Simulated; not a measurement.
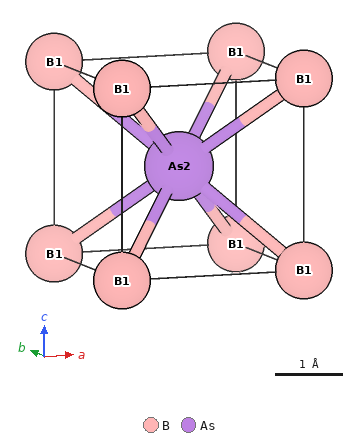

Fig. 1: The structure (ball-and-stick view of the cell of the calculation, seen slightly off an axis; atoms are numbered from 1 in the order of the input). An atom can appear more than once, as a periodic image. Near neighbours in the periodic cell (some may lie outside the picture): B has 8 As at 2.53 Å; As has 8 B at 2.53 Å.

## Single-point calculation of BAs

BAs (Pm-3m, 2 atoms in the cell), computed with DFT, r2SCAN, plane waves, PAW, no spin polarisation.

The structure was built on a prototype by a generator. The geometry comes from this level: r2SCAN. It belongs to a series of runs on one base structure; here: drawn settings. Figures and captions count atoms from 1; the log counts them from 0 in places.

**Log**
```
Engine: dft, aarch64-unknown-linux-gnu
Pseudopotentials: kind: paw
Pseudopotential: B, paw, valence charge 3, recommended cutoff 500 eV (meta_gga), B.paw
Pseudopotential: As, paw, valence charge 15, recommended cutoff 500 eV (meta_gga), As.paw
Functional definition: r2SCAN
  parameter k0 = 0.174
  parameter k1 = 0.065
  parameter a1 = 4.9479
  exchange = r2scan_x(k0 = k0, k1 = k1, a1 = a1)
  correlation = r2scan_c
Crystal: 2 atoms, lattice volume = 25.029 Å³
Basis set: ecut = 500 eV, 619 PW (Γ), exchange–correlation on 96×96×96 points (64 copies of the dense FFT grid, shifted against one another)
Bands: 13, of which v1, the nominal top of the filled ones, is band 9 counted from 1 (8 counted from 0)
Symmetry: 48 space group operations
Space group: Pm-3m (ITA 221), of the structure as read, at distance tolerance 2.9e-5 Å
k-points: 10 of 64
Non-local potential: B, projectors of the file, l = 0: 2, l = 1: 2, l = 2: 1
Non-local potential: As, projectors of the file, l = 0: 2, l = 1: 2, l = 2: 3, l = 3: 1
PAW form: soft (Blöchl's): semilocal exchange-correlation on the pseudo side does not see the compensation charge
PAW frozen core: B, regenerated for the run's functional (the file was generated under x = pbe(κ = 0.804, μ = 0.2195149727645171), c = pbe(β = 0.06672455060314922))
PAW frozen core: As, regenerated for the run's functional (the file was generated under x = pbe(κ = 0.804, μ = 0.2195149727645171), c = pbe(β = 0.06672455060314922))
PAW one-centre angular grid: B, 302 points (default); XC on 160 Gauss nodes
PAW one-centre angular grid: As, 590 points (default); XC on 160 Gauss nodes
Initial density: superposition of atomic densities (neutral atoms: chi_scale 0, normalization atom), corrected by the library's trained network
Initial wavefunctions: pseudopotential atomic-orbital guess
Functional: x = r2scan, c = r2scan; τ floored in thin density (d = 2e-4 eV/Å³)
SCF iter   1: F=—  HF=-5017.861466 eV  |F-HF|=—  |Δ(HF+E_count)|=         —  Δρ=5.14e-3  dr2=4.85e-3  dr2_τ=1.59e-2  ethr=1.77e-3  ⟨swp⟩=5.8  Hψ=1520  notcnv=0
automatic band count: the SCF goes on with 17 bands, as 13 were too few: the levels above may hold too much charge
preconditioner: auto → none  [insulator: Δε(μ)=0.234 eV  Ē_g=16.767 eV  σ=0.020 eV  W_gap=0.92  n_scr=6 (ndim 8)  ℏωp=21.0 eV  f_vac=0.000  D(μ)=1.43/eV (n_scr^D=18)  ε∞_Penn≈2.6]
SCF iter   2: F=—  HF=-5017.879269 eV  |F-HF|=—  |Δ(HF+E_count)|=   1.78e-2  Δρ=2.25e-3  dr2=6.11e-4  dr2_τ=3.92e-5  ethr=2.69e-5  ⟨swp⟩=2.1  Hψ=399  notcnv=0  defer=25
SCF iter   3: F=—  HF=-5017.879502 eV  |F-HF|=—  |Δ(HF+E_count)|=   2.33e-4  Δρ=9.47e-4  dr2=9.22e-5  dr2_τ=2.44e-6  ethr=3.39e-6  ⟨swp⟩=2.1  Hψ=216  notcnv=0  defer=25
SCF iter   4: F=—  HF=-5017.879587 eV  |F-HF|=—  |Δ(HF+E_count)|=   8.43e-5  Δρ=1.22e-4  dr2=1.70e-6  dr2_τ=1.01e-7  ethr=5.12e-7  ⟨swp⟩=2.0  Hψ=187  notcnv=0  defer=25
SCF iter   5: F=—  HF=-5017.879592 eV  |F-HF|=—  |Δ(HF+E_count)|=   5.79e-6  Δρ=2.13e-5  dr2=6.21e-8  dr2_τ=1.93e-9  ethr=9.46e-9  ⟨swp⟩=2.0  Hψ=187  notcnv=0  defer=25
SCF iter   6: F=—  HF=-5017.879593 eV  |F-HF|=—  |Δ(HF+E_count)|=   1.53e-7  Δρ=3.82e-6  dr2=2.57e-9  dr2_τ=1.70e-10  ethr=3.45e-10  ⟨swp⟩=2.0  Hψ=237  notcnv=0  defer=25
SCF iter   7: F=—  HF=-5017.879593 eV  |F-HF|=—  |Δ(HF+E_count)|=   1.03e-8  Δρ=1.57e-6  dr2=3.67e-10  dr2_τ=1.11e-11  ethr=1.43e-11  ⟨swp⟩=2.9  Hψ=234  notcnv=0  defer=25
SCF iter   8: F=-5017.879593 eV  HF=-5017.879593 eV  |F-HF|=6.37e-12  |Δ(HF+E_count)|=   2.12e-9  Δρ=1.32e-7  dr2=3.02e-12  dr2_τ=3.10e-13  ethr=1.00e-12  ⟨swp⟩=5.0  Hψ=681  notcnv=0
SCF 1 converged in 8 iterations: F = -5017.879593 eV  dr2 = 3.02e-12
  greatest PAW one-centre occupation: 0.999 electrons in one spin orbital (limit 2), on the As atom at site 1 (counted from 0), in its partial waves of l = 2
```

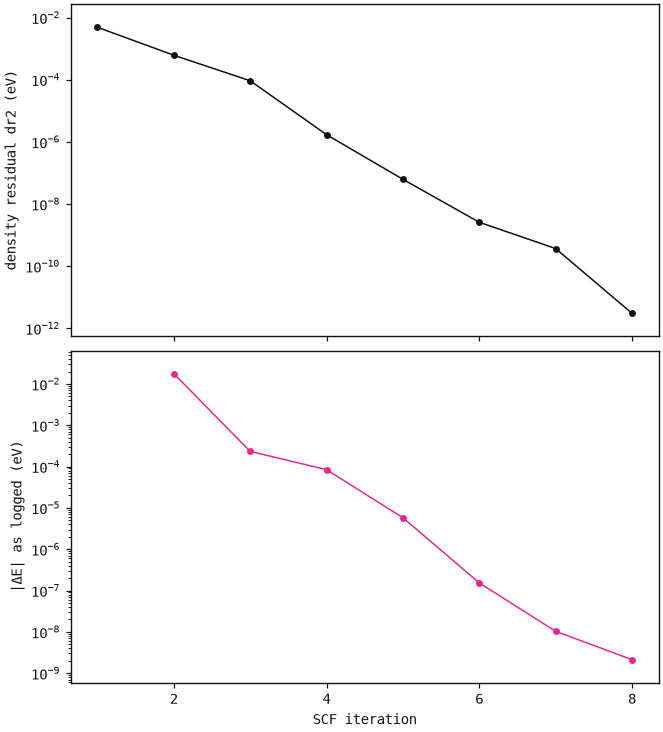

Fig. 2: Convergence of the self-consistent field: density residual dr2 and size of the energy change against the SCF iteration. The residual falls at every step.

```
NSCF: frozen V_eff on 10 k-points
Optics k sum: 0 of 10 k-points
Optics k sum: 1 of 10 k-points
Optics k sum: 2 of 10 k-points
Optics k sum: 3 of 10 k-points
Optics k sum: 4 of 10 k-points
Optics k sum: 5 of 10 k-points
Optics k sum: 6 of 10 k-points
Optics k sum: 7 of 10 k-points
Optics k sum: 8 of 10 k-points
Optics k sum: 9 of 10 k-points
Optics k sum: 10 of 10 k-points
Optics k sum: 0 of 10 k-points
Optics k sum: 1 of 10 k-points
Optics k sum: 2 of 10 k-points
Optics k sum: 3 of 10 k-points
Optics k sum: 4 of 10 k-points
Optics k sum: 5 of 10 k-points
Optics k sum: 6 of 10 k-points
Optics k sum: 7 of 10 k-points
Optics k sum: 8 of 10 k-points
Optics k sum: 9 of 10 k-points
Optics k sum: 10 of 10 k-points
Optics k sum: 0 of 10 k-points
Optics k sum: 1 of 10 k-points
Optics k sum: 2 of 10 k-points
Optics k sum: 3 of 10 k-points
Optics k sum: 4 of 10 k-points
Optics k sum: 5 of 10 k-points
Optics k sum: 6 of 10 k-points
Optics k sum: 7 of 10 k-points
Optics k sum: 8 of 10 k-points
Optics k sum: 9 of 10 k-points
Optics k sum: 10 of 10 k-points
Optics k sum: 0 of 10 k-points
Optics k sum: 1 of 10 k-points
Optics k sum: 2 of 10 k-points
Optics k sum: 3 of 10 k-points
Optics k sum: 4 of 10 k-points
Optics k sum: 5 of 10 k-points
Optics k sum: 6 of 10 k-points
Optics k sum: 7 of 10 k-points
Optics k sum: 8 of 10 k-points
Optics k sum: 9 of 10 k-points
Optics k sum: 10 of 10 k-points
output.optics: what the bands over the 19 summed would add to eps1, eps2 and the energy-loss function is held between a lower and an upper bound (4 Lanczos steps). eps1, eps2 and their loss function (loss_summed_bands) are given on every row as the summed bands alone make them. Along an axis, on a row where the two bounds hold the loss function to about 1 % of the greater of itself and 0.5 % of |1/eps|, its cell (loss_completed) is given, with the completed eps1 and eps2 that it is formed of (a cell that is left empty reads nan in the table and null in the record). The two bounds hold it so along every axis on all 21 rows up to 6.000 eV. The run works to bound the rows up to 6.000 eV and no higher ones: a peak of the loss function over that energy may be left empty with no warning. To have the run work for it, set output.optics.bands.spectra_wanted_up_to to a higher energy. perfect_screening_sum, loss_f_sum_n_eff and, beside carriers, perfect_screening_limit are those of loss_summed_bands: over the bounded function the two sums would run over rows that are not all bounded, and lack what the bands left out lay past the top of the energy grid. Bounded is said of the bands left out alone, which are those that the basis at basis.ecutwfc holds: it says nothing of that cutoff, of the k-point mesh, of what the sum inside its cells errs by (eps2_relative_error), of the factors of all_electron_strengths, nor of how far the SCF is converged. The bands left out are taken at the k-points, and what their mean over the points' cells stands off that by is in neither bound: the run's estimate of it, which the test of a row counts in, is 0.03 % of |eps| at the most among the values given; where the mean stood off by over 0.5 % the points' spread read 0.1 to 3 times that
SCF converged after 8 iterations
Free energy (F): -5017.879593 eV
Harris-Foulkes:  -5017.879593 eV  (|F-HF|=6.37e-12)
Internal energy: -5017.877440 eV  (E = F + TS)
E sigma→0 (E₀):  -5017.878516 eV
Entropy (-TS):   -0.002153 eV (-1.076 meV/atom)
Fermi energy:    12.810935 eV
--- Per-component energies (eV) ---
  E_band       = -195.814443
  E_kinetic    = 141.955396
  E_local      = -1537.262889  (includes V_loc(G=0)·N_el)
  E_nonlocal   = -655.640228
  E_hartree    = 877.134171
  E_xc         = -103.286991
  E_vxc        = -123.317381  (∫ρ·V_xc dr)
  E_paw        = -1927.500308  (= ΣΔE_a)
  E_vpaw       = 217.477846  (= ΣTr[D̂ρ^β])
  E_aug_tail   = -0.000006  (compensation charges beyond the density's cutoff)
  E_vtau       = 6.704458  (kinetic-family band-sum trace: ∫τ·v_τ [+ j·A + Jᵃ·Aᵃ] dr)
  E_ewald      = -1811.800734
  E_core_change = -1.475850  (= ΣΔE_core)
  E_smearing   = -0.002153  (= −TS)
  E_closure    = -0.000000  (closes the sum)
  Σ components = -5017.879593   (vs F -5017.879593, Δ=0.00e0)
--- Band table (eV; the first three rows and the last of 10) ---
  k-point 0: bands = ["-24.6237", "-24.6237", "-24.5723", "-24.5723", "-24.5723", "-4.0566", "11.7767", "11.7767", "11.7767", "12.6376", "18.7115", "18.7115", "22.8384", "22.8384", "22.8384", "33.0904", "33.0904"]
  k-point 1: bands = ["-24.6227", "-24.6004", "-24.5795", "-24.5795", "-24.5717", "-3.0121", "6.1322", "12.8589", "12.8589", "14.6929", "19.7849", "20.3000", "20.3000", "20.4578", "25.1415", "29.0340", "32.1413"]
  k-point 2: bands = ["-24.6216", "-24.5866", "-24.5866", "-24.5771", "-24.5711", "-0.8466", "1.9264", "15.8665", "15.8665", "16.0437", "16.0437", "16.6383", "17.5981", "22.1965", "24.3662", "32.8499", "33.4110"]
  k-point 9: bands = ["-24.6023", "-24.6023", "-24.6023", "-24.5500", "-24.5500", "5.1429", "9.3372", "9.3372", "9.3372", "9.9591", "10.6757", "10.6757", "10.6757", "34.0673", "34.0673", "34.0673", "42.9027"]
```

**File rho_z.tsv**
```
# z_ang	rho[e/angstrom^3]
# format = dft-planar-average/11
# lattice	2.925157673	0.000000000	0.000000000
# lattice	0.000000000	2.925157673	0.000000000
# lattice	0.000000000	0.000000000	2.925157673
# sites	2
# site	5	0.000000000	0.000000000	0.000000000
# site	33	1.462578837	1.462578837	1.462578837
0.000000	2.927119e-1
0.121882	2.959563e-1
0.243763	3.040746e-1
0.365645	3.143230e-1
0.487526	3.259679e-1
0.609408	3.432826e-1
0.731289	3.810521e-1
0.853171	4.718622e-1
0.975053	6.668910e-1
1.096934	1.008279e0
1.218816	1.463897e0
1.340697	1.881248e0
1.462579	2.053426e0
1.584460	1.881248e0
1.706342	1.463897e0
1.828224	1.008279e0
1.950105	6.668910e-1
2.071987	4.718622e-1
2.193868	3.810521e-1
2.315750	3.432826e-1
2.437631	3.259679e-1
2.559513	3.143230e-1
2.681395	3.040746e-1
2.803276	2.959563e-1
```

**File v_z.tsv**
```
# z_ang	v_es[eV]	v_tot[eV]
# format = dft-planar-average/11
# xc	r2scan
# density_cutoff_ev	2000
# datasets	B=:simpson_from_first_knot:soft:shift=0	As=:simpson_from_first_knot:soft:shift=0
# lattice	2.925157673	0.000000000	0.000000000
# lattice	0.000000000	2.925157673	0.000000000
# lattice	0.000000000	0.000000000	2.925157673
# sites	2
# site	5	0.000000000	0.000000000	0.000000000
# site	33	1.462578837	1.462578837	1.462578837
0.000000	5.020692e0	-6.622424e0
0.121882	5.315195e0	-6.111590e0
0.243763	6.127914e0	-5.340492e0
0.365645	7.227135e0	-4.576118e0
0.487526	8.106295e0	-3.938250e0
0.609408	8.302886e0	-4.011993e0
0.731289	7.902221e0	-4.592580e0
0.853171	7.439131e0	-5.245513e0
0.975053	7.380419e0	-5.460001e0
1.096934	7.744111e0	-5.226073e0
1.218816	8.289109e0	-4.644670e0
1.340697	8.755149e0	-4.209363e0
1.462579	8.935392e0	-4.186104e0
1.584460	8.755149e0	-4.209363e0
1.706342	8.289109e0	-4.644670e0
1.828224	7.744111e0	-5.226073e0
1.950105	7.380419e0	-5.460001e0
2.071987	7.439131e0	-5.245513e0
2.193868	7.902221e0	-4.592580e0
2.315750	8.302886e0	-4.011993e0
2.437631	8.106295e0	-3.938250e0
2.559513	7.227135e0	-4.576118e0
2.681395	6.127914e0	-5.340492e0
2.803276	5.315195e0	-6.111590e0
```

**File optics_head.txt**
```
# E[eV]	eps2_interband_xx	eps2_interband_yy	eps2_interband_zz	eps2_interband_xy	eps2_interband_xz	eps2_interband_yz	eps1_interband_xx	eps1_interband_yy	eps1_interband_zz	eps1_interband_xy	eps1_interband_xz	eps1_interband_yz	eps2_xx	eps2_yy	eps2_zz	eps2_xy	eps2_xz	eps2_yz	eps1_xx	eps1_yy	eps1_zz	eps1
# format = dft-optics/6
# intraband_term = drude
# n_periodic_directions = 3
# eps1_interband_at_0(xx yy zz xy xz yz) = 159.947386 159.947386 159.947386 -0.000000 -0.000000 0.000000
# eps1_interband_at_0_completed(xx yy zz) = 160.009213 160.009213 160.009213
# k_sum = mesh_cells
# eps2_relative_error = 0.0179
# drude_weight_relative_error = 0.0500
# eps1_interband_at_0_relative_error = 0.0500
# f_sum_interband_n_eff(xx yy zz) = 3.927307 3.927307 3.927307
# f_sum_interband_n_eff_momentum_only(xx yy zz) = 3.487312 3.487312 3.487312
# fermi_ev = 12.795484
# fermi_mp_grid = 4 4 4
# fermi_mp_shift = 0 0 0
# occupation_method = fermi_dirac
# smearing_width_ev = 2e-2
# drude_damping_ev = 2e-2
# drude_plasma_energy_squared_ev2(xx yy zz xy xz yz) = 241.777024 241.777024 241.777024 0.000000 0.000000 0.000000
# drude_plasma_energy_ev(xx yy zz) = 15.549181 15.549181 15.549181
# f_sum_intraband_n_eff(xx yy zz) = 4.388825 4.388825 4.388825
# unresolved_interband_energy_squared_ev2(xx yy zz xy xz yz) = 0.000000 0.000000 0.000000 0.000000 0.000000 0.000000
# f_sum_unresolved_interband_n_eff(xx yy zz) = 0.000000 0.000000 0.000000
# f_sum_n_eff(xx yy zz) = 8.316132 8.316132 8.316132 of n_electrons = 18.000000
# loss_f_sum_n_eff(xx yy zz) = 8.320442 8.320442 8.320442
# perfect_screening_sum(xx yy zz) = 0.999997 0.999997 0.999997
# perfect_screening_sum_on_rows(xx yy zz) = 0.999996 0.999996 0.999996
# perfect_screening_limit(xx yy zz) = 1.000000 1.000000 1.000000
# the maxima of the summed bands' own loss function (the loss_summed_bands columns) are measured between the rows too: peak_sampling_summed_bands says what part of their heights the rows count for, and missed_extrema_summed_bands lists those of which they count for under four fifths, the half width
# peak_sampling_summed_bands_xx(least_part_sampled least_sampled_at_ev n_extrema n_missed) = none
# peak_sampling_summed_bands_yy(least_part_sampled least_sampled_at_ev n_extrema n_missed) = none
# peak_sampling_summed_bands_zz(least_part_sampled least_sampled_at_ev n_extrema n_missed) = none
# peak_sampling_completed and missed_extrema_completed say the same of the loss function that is bounded in the bands left out (the loss_completed columns), of its maxima between two points that are bounded alone
# peak_sampling_completed_xx(least_part_sampled least_sampled_at_ev n_extrema n_missed) = none
# peak_sampling_completed_yy(least_part_sampled least_sampled_at_ev n_extrema n_missed) = none
# peak_sampling_completed_zz(least_part_sampled least_sampled_at_ev n_extrema n_missed) = none
# n_bands = 19
# n_bands_set_by = photon_energy
# the loss_summed_bands columns' heights are not shown to be converged in n_bands (drawn for output.optics.bands)
# valid_up_to_ev = 18.214729
# evaluated_top_ev = 71.200000
# all_electron_strengths = true
# band_completion = completed
# the eps1, eps2 and loss_summed_bands columns, and eps_inf_summed_bands or eps1_interband_at_0, are the summed bands' own on every row. eps_inf is eps_inf_completed where that is given along all three axes. loss_summed_bands is the loss function of that eps1 and eps2 (beside carriers the total's).
# response = whole
# tolerance = 0.01
# method = lanczos_chains
# lanczos_steps = 4
# chains_run = together
# ended_by = wanted_rows_settled
# boundable_up_to_ev = 18.664729
# wanted_up_to_ev = 6.000000
# the run works to bound the rows up to wanted_up_to_ev and no higher ones, so that a peak of the completed columns over that energy may read nan with no warning: a higher spectra_wanted_up_to under output.optics.bands (a deck at auto types it in the place of auto) has the run work for it too
# change_inside_cells = 0.0003 (estimated)
# the bands left out are taken at the k-points, and what their mean over the points' cells stands off that by is in neither bound: this much, as a part of |eps| at the most among the values given, which the test of a row counts in (under method = linear_solves it holds an estimate of how far a sum a
# bound_at_0(xx yy zz) = bounded bounded bounded
# rows_by_bound_xx(bounded bounds_too_wide limited_by_band_error limited_by_mesh_spread above_boundable_range not_finite) = 21 0 0 0 0 0
# rows_by_bound_yy(bounded bounds_too_wide limited_by_band_error limited_by_mesh_spread above_boundable_range not_finite) = 21 0 0 0 0 0
# rows_by_bound_zz(bounded bounds_too_wide limited_by_band_error limited_by_mesh_spread above_boundable_range not_finite) = 21 0 0 0 0 0
# bounded_ranges_ev_xx = 2.000000-6.000000
# bounded_ranges_ev_yy = 2.000000-6.000000
# bounded_ranges_ev_zz = 2.000000-6.000000
```

This output came from the following input.

**Input**
```yaml
crystal:
  lattice:
    - [2.9251576732, 0.0, 0.0]
    - [0.0, 2.9251576732, 0.0]
    - [0.0, 0.0, 2.9251576732]
  atoms:
    - { symbol: B, position: [0.0, 0.0, 0.0] }
    - { symbol: As, position: [0.5, 0.5, 0.5] }
kpoints:
  mp_grid: { grid: [4, 4, 4] }
hamiltonian:
  xc: r2scan
scf:
  occupations: { method: fermi_dirac, width: 0.02 }
output:
  optics:
    e_range: [2, 6]
    de: 0.2
    sigma: 0.15
    scissors: 0
    scheme: fermi_dirac
    drude_damping: 0.02
    bands: { spectra_wanted_up_to: 6 }
  write_density: true
  write_potential: true
  elf: true
  volumetric_format: npy
```

Launch command:
```bash
dft run input.yaml --threads 4 --pin off --max-ram 3686MiB --backend cpu --events-out ev --progress --plain --runs-dir out
```

**Summary**

| quantity | value |
| --- | --- |
| outcome | converged |
| space group (tolerance 0.01 Å) | Pm-3m (221) |
| electrons treated | 18 |
| free energy | −5017.8796 eV |
| Fermi energy | 12.811 eV |
| band gap | none (metallic) |
| hardware | 4 threads of Arm Neoverse V2, 24 GiB of memory available, shared host |
| wall time | 3.4 s (CPU time 9.8 s) |
| peak memory | 0.48 GiB |

**Remarks**

Settings chosen away from the usual ones: drawn settings. Warnings of the run: the optical spectrum is taken on partly filled bands. The k-point mesh is coarse for a cell of this size, so the results may not be converged.
